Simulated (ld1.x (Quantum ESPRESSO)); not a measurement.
# An RRKJ potential for Ce, from input to tests

Do these settings give a usable potential? It is generated, then checked for transferability, scattering, ghosts and hardness.

Program: ld1.x (Quantum ESPRESSO) 7.5. Reference atom: LDA (PW92), scalar-relativistic, spherical and spin-unpolarised. All values are calculated.

## Step 1: The atom and the settings

Typed settings, in words:

* element: cerium (Ce, Z = 58)
* type: norm-conserving RRKJ (Kleinman–Bylander form)
* frozen core: [Xe]
* valence charge: 4
* reference configuration: 4f1 5d1 6s1 6p0 (charge +1)
* partial waves: 6p (bound, empty): rc 3.55 bohr; 5d (bound): rc 2.60 bohr; 4f (bound): rc 1.00 bohr; 6s (bound): rc 2.70 bohr
* local potential: the s channel
* core correction: not asked for

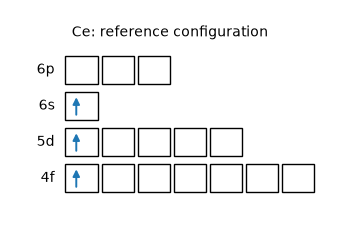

The outer shells as boxes. The arrows follow Hund's rule for the drawing; the calculation itself is spin-unpolarised.

The nodes and maxima of the atom's own shells, from an earlier all-electron run, set the scale for the radii.

All-electron outer shells of the reference configuration (LDA (PW92), scalar-relativistic, ld1.x):

| shell | level (eV) | outermost node (bohr) | outermost maximum (bohr) |
| --- | --- | --- | --- |
| 5s | -46.71 | 0.75 | 1.37 |
| 5p | -29.25 | 0.81 | 1.53 |
| 4f | -11.59 | – | 0.71 |
| 5d | -8.75 | 0.92 | 2.15 |
| 6s | -8.75 | 1.80 | 3.50 |
| 6p | -5.61 | 2.12 | 4.38 |

## Step 2: The generation run

File Ce.in:

```
 &input
   title='Ce', zed=58., rel=1, dft='PW', iswitch=3,
   config='[Xe] 4f1 5d1 6s1 6p0',
   nld=4, rlderiv=3.85, eminld=-3.0, emaxld=5.0, deld=0.02
 /
 &inputp
   pseudotype=2, tm=.false., lloc=0,
   nlcc=.false.,
   file_pseudopw='Ce.UPF', file_wfcaegen='ae.wfc', file_wfcncgen='nc.wfc', file_beta='beta', file_chi='chi'
 /
4
6P  2  1   0.00   0.00  3.55  3.55  0.0
5D  3  2   1.00   0.00  2.60  2.60  0.0
4F  4  3   1.00   0.00  1.00  1.00  0.0
6S  1  0   1.00   0.00  2.70  2.70  0.0
 &test
   configts(1)='4f1 5d1 6s1 6p0'
 /
```

Started as:

```
$ ld1.x < Ce.in > Ce.out
```

What the program wrote to Ce.out (without the banner and most projector matrices):

```text
     Program LD1 v.7.5
     --------------------------- All-electron run ----------------------------

     Ce
     scalar relativistic calculation

     atomic number is 58.00
     dft =PW   lsd =0 sic =0 latt =0  beta=0.20 tr2=1.0E-14
     Exchange-correlation= PW
                           (   1   4   0   0   0   0   0)
     mesh =1255 r(mesh) = 100.94310 a.u. xmin = -7.00 dx = 0.01250
     1 Ry =  13.60569312 eV, c = 137.03599908

     n l     nl                  e(Ry)          e(Ha)          e(eV)
     1 0     1S 1( 2.00)     -2957.2852     -1478.6426    -40235.9155
     2 0     2S 1( 2.00)      -473.9550      -236.9775     -6448.4864
     2 1     2P 1( 6.00)      -424.7308      -212.3654     -5778.7573
     3 0     3S 1( 2.00)      -102.3704       -51.1852     -1392.8207
     3 1     3P 1( 6.00)       -86.7141       -43.3571     -1179.8058
     4 0     4S 1( 2.00)       -21.0373       -10.5187      -286.2276
     4 1     4P 1( 6.00)       -15.9221        -7.9611      -216.6318
     3 2     3D 1(10.00)       -64.4157       -32.2079      -876.4207
     5 0     5S 1( 2.00)        -3.4329        -1.7165       -46.7072
     5 1     5P 1( 6.00)        -2.1502        -1.0751       -29.2551
     4 2     4D 1(10.00)        -8.5583        -4.2791      -116.4410
     4 3     4F 1( 1.00)        -0.8522        -0.4261       -11.5952
     5 2     5D 1( 1.00)        -0.6431        -0.3215        -8.7492
     6 0     6S 1( 1.00)        -0.6429        -0.3215        -8.7475
     6 1     6P 1( 0.00)        -0.4125        -0.2063        -5.6124

     final scf error:  5.9E-15 reached in  31 iterations

     Etot =  -17707.312153 Ry,   -8853.656076 Ha, -240920.255185 eV

     Ekin =   18764.326682 Ry,    9382.163341 Ha,  255301.670496 eV
     Encl =  -42881.185364 Ry,  -21440.592682 Ha, -583428.248815 eV
     Eh   =    6814.431545 Ry,    3407.215773 Ha,   92715.064414 eV
     Exc  =    -404.885016 Ry,    -202.442508 Ha,   -5508.741280 eV

     normalization and overlap integrals

     s(1S/1S) =  1.000000  <r> =   0.0246  <r2> =    0.0008  r(max) =   0.0158
     s(2S/2S) =  1.000000  <r> =   0.1053  <r2> =    0.0131  r(max) =   0.0887
     s(2P/2P) =  1.000000  <r> =   0.0924  <r2> =    0.0104  r(max) =   0.0717
     s(3S/3S) =  1.000000  <r> =   0.2790  <r2> =    0.0889  r(max) =   0.2534
     s(3P/3P) =  1.000000  <r> =   0.2770  <r2> =    0.0889  r(max) =   0.2502
     s(4S/4S) =  1.000000  <r> =   0.6377  <r2> =    0.4589  r(max) =   0.5928
     s(4P/4P) =  1.000000  <r> =   0.6752  <r2> =    0.5185  r(max) =   0.6154
     s(3D/3D) =  1.000000  <r> =   0.2537  <r2> =    0.0759  r(max) =   0.2049
     s(5S/5S) =  1.000000  <r> =   1.5138  <r2> =    2.5753  r(max) =   1.3697
     s(5P/5P) =  1.000000  <r> =   1.7549  <r2> =    3.4901  r(max) =   1.5327
     s(4D/4D) =  1.000000  <r> =   0.7448  <r2> =    0.6434  r(max) =   0.6551
     s(4F/4F) =  1.000000  <r> =   1.0947  <r2> =    1.5810  r(max) =   0.7061
     s(5D/5D) =  1.000000  <r> =   2.7224  <r2> =    8.7023  r(max) =   2.1480
     s(6S/6S) =  1.000000  <r> =   3.9398  <r2> =   17.3781  r(max) =   3.4975
     s(6P/6P) =  1.000000  <r> =   4.8946  <r2> =   26.8509  r(max) =   4.3800

     ------------------------ End of All-electron run ------------------------

     --------------------- Generating NC pseudopotential ---------------------

      Generating local pot.: lloc=0, matching radius rcloc =   2.7000

      Wfc   6P  rcut= 3.542  Estimated cut-off energy=       13.46 Ry
      This function has    0 nodes for 0 < r <    3.542

      Wfc   5D  rcut= 2.624  Estimated cut-off energy=       33.72 Ry
      This function has    0 nodes for 0 < r <    2.624

      Wfc   4F  rcut= 0.990  Estimated cut-off energy=      299.77 Ry
      This function has    0 nodes for 0 < r <    0.990

     ------------------- End of pseudopotential generation -------------------

     [... the all-electron block is printed once more ...]


     Computing logarithmic derivative in   3.84136
     Message from routine compute phi:
     negative determinant

      ld=  -0.228218 f2ae  0.099362 faenor  0.622077
     Computing logarithmic derivative in   3.84136
     Computing the partial wave expansion
       no projector for channel:   0
     R is outside the sphere for l=    1 j= 0.00
     R is outside the sphere for l=    2 j= 0.00
     R is outside the sphere for l=    3 j= 0.00

     ---------------------- Testing the pseudopotential ----------------------

     Ce
     scalar relativistic calculation

     atomic number is 58.00   valence charge is  4.00
     dft =PW   lsd =0 sic =0 latt =0  beta=0.20 tr2=1.0E-14
     mesh =1255 r(mesh) = 100.94310 xmin = -7.00 dx = 0.01250

     n l     nl             e AE (Ry)        e PS (Ry)    De AE-PS (Ry)
     4 3     4F   1( 1.00)       -0.85223       -0.85223        0.00000
     3 2     5D   1( 1.00)       -0.64305       -0.64305        0.00000
     1 0     6S   1( 1.00)       -0.64293       -0.64293       -0.00000
     2 1     6P   1( 0.00)       -0.41250       -0.41250       -0.00000

     eps = 4.3E-15  iter =  3

     Etot =  -17707.312153 Ry,   -8853.656076 Ha, -240920.255185 eV
     Etotps =    -5.057701 Ry,      -2.528851 Ha,     -68.813528 eV

     Ekin =      24.243796 Ry,      12.121898 Ha,     329.853654 eV
     Encl =      -7.609757 Ry,      -3.804878 Ha,    -103.536015 eV
     Ehrt =       3.336576 Ry,       1.668288 Ha,      45.396433 eV
     Ecxc =      -1.372226 Ry,      -0.686113 Ha,     -18.670088 eV
     Epseu=     -23.656091 Ry,     -11.828045 Ha,    -321.857512 eV

     ---------------------- End of pseudopotential test ----------------------
```

Wall time 2.7 s (1 thread of Neoverse-V1, shared host). This counts the later configuration tests of the new file too.

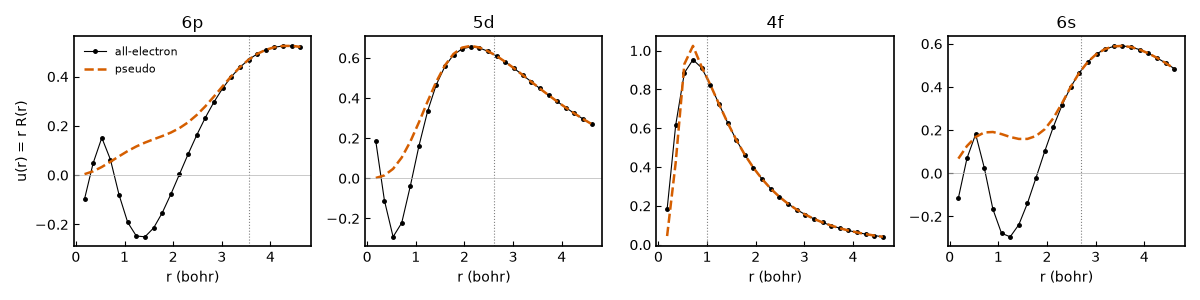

Bound waves of the atom and their pseudo partners (6p, 5d, 4f, 6s), with the matching radii dotted. The curves join 26 sampled radii, too few to resolve the innermost nodes.

[end of part 1 of 2]
